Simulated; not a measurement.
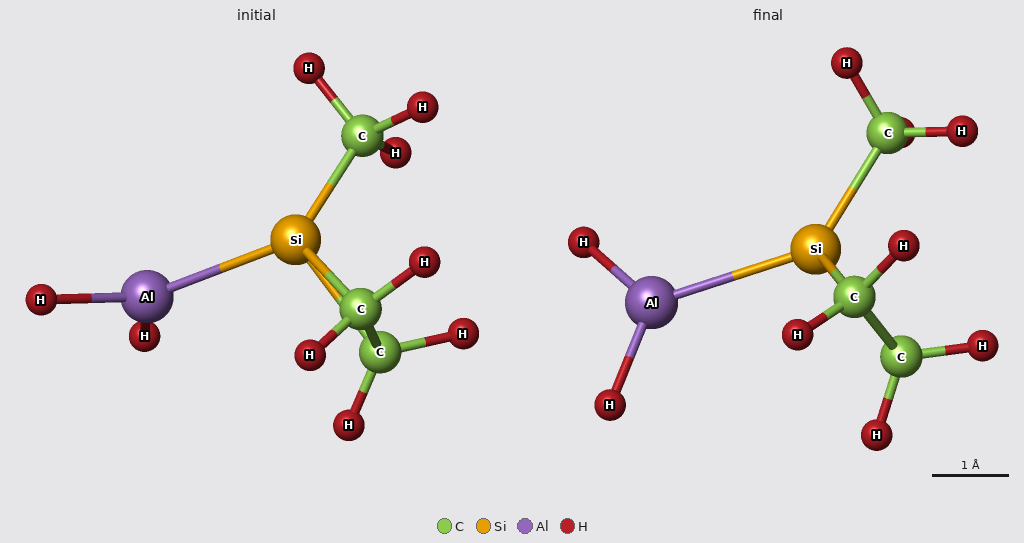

The structure of C$_{3}$H$_{9}$AlSi (coarse preliminary run) before (left) and after (right) a relaxation, at one scale.

A ball-and-stick model, seen at a tilt.

The start comes from a force field.

Method: RKS PBE-D4/def2-SVP. Set-up: force threshold 0.03 eV/Å; at most 200 steps.

### What changed between the two?

After 14 geometry steps the energy has fallen by 19.5 kcal/mol. The largest force component goes from 3.4 to 0.0064 eV/Å. The atom that moves furthest after the best rigid fit is an H atom (1.63 Å). By element the largest moves are H 1.63 Å, Si 0.39 Å, C 0.29 Å, Al 0.15 Å. Near-neighbour distances that change, for instance: C–Si 1.804 → 1.897 Å, C–H 1.195 → 1.104 Å, Al–Si 2.330 → 2.398 Å, C–Si 1.869 → 1.924 Å. Among the angles between lasting bonds that change: H–C–H 124.0° → 113.1°, Al–Si–C 105.9° → 114.4°, Al–Si–C 122.9° → 114.4°.

Timing: a run of the calculation behind this (14 atoms in its input) took 25 s on 4 threads of Arm Neoverse V1. Launch command: `dft run in.yaml --threads 4 --pin off --events-out ev --progress --plain --max-ram 10444MiB`. The host was shared, and the program was a development build.
